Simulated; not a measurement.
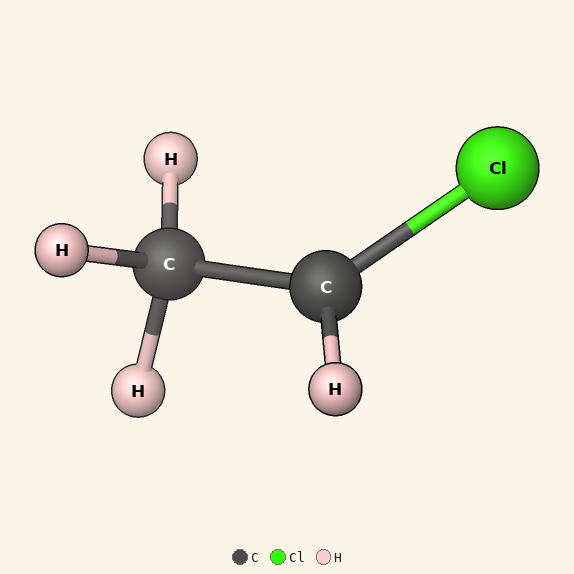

State: charge +1, singlet. Computed geometry: PBE0-D4/def2-TZVP optimisation. No frequency run is at hand to confirm it as a minimum. Level of theory: RKS PBE0-D4/def2-TZVP.

Q: What is the dispersion correction?

A: −6.5 kJ/mol.

Cost: the PBE0-D4/def2-TZVP relaxation behind this (7 atoms in its input) needed 41 s (wall time) on 2 threads of Arm Neoverse V2. The host was shared, so the time is rough. The program was a development build.
